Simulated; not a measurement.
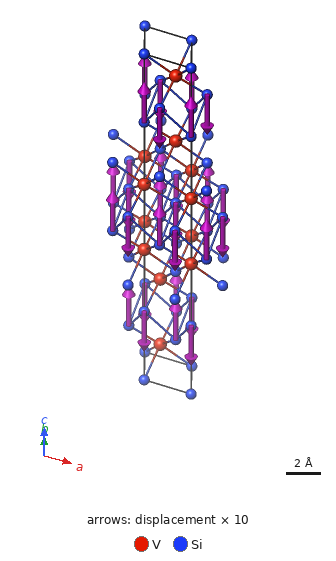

A relaxation of crystalline V2Si3 (built on the tetradymite_166 type) (coarse preliminary run). The starting structure is drawn; purple arrows show the displacements (the part carried along by the change of the cell is left out), 10 times their true length.

A ball-and-stick model of the conventional cell (3 times the calculation's cell), seen from a free direction. Lengths and directions refer to the drawn axes.

Case: tetradymite type (R-3m, No. 166).

Theory: DFT PBE, scalar-relativistic, plane waves, PAW. Set-up: plane-wave cutoff 420 eV; k-point mesh 6 × 6 × 6; occupations gaussian; smearing width 0.1 eV; no spin polarisation; cell and atoms relaxed; force threshold 0.04 eV/Å; at most 70 steps.

Q: Atoms of which element are displaced furthest, and by how much?

A: Silicon: up to 0.28 Å, against 0.05 Å for vanadium.

Q: What did the optimiser do to the structure, and how much energy did it gain?

A: After 11 accepted moves (13 points after the start) the energy has fallen by 531 meV per atom. Largest force component: 3.7 eV/Å at the start, 0.029 eV/Å at the end. The pressure goes from 13.01 to −0.03 GPa. The SCF was repeated twice at an unchanged geometry on a basis and grid sized afresh for the cell, which shifted the energy by 34.5 meV per atom at most. The largest moves relative to the cell, 0.28 Å, are those of Si atoms. By element the largest moves are Si 0.28 Å, V 0.05 Å. The drawn cell changes as follows: a = b 3.290 → 2.770 Å (−15.8 %), c 22.875 → 30.132 Å (+31.7 %); the volume changes by −6.6 %. Near-neighbour distances that change, for instance: V–V 3.290 → 2.770 Å, Si–Si 3.290 → 2.770 Å, Si–V 2.306 → 2.530 Å, Si–V 2.436 → 2.605 Å. Among the angles between lasting bonds that change: Si–V–Si 91.0° → 66.4°, V–Si–V 91.0° → 66.4°, Si–V–Si 91.9° → 114.7°. The space group stays R-3m (No. 166). The run took 54 s on 1 thread of Arm Neoverse V1, with other jobs on the host, peak memory 0.36 GiB.
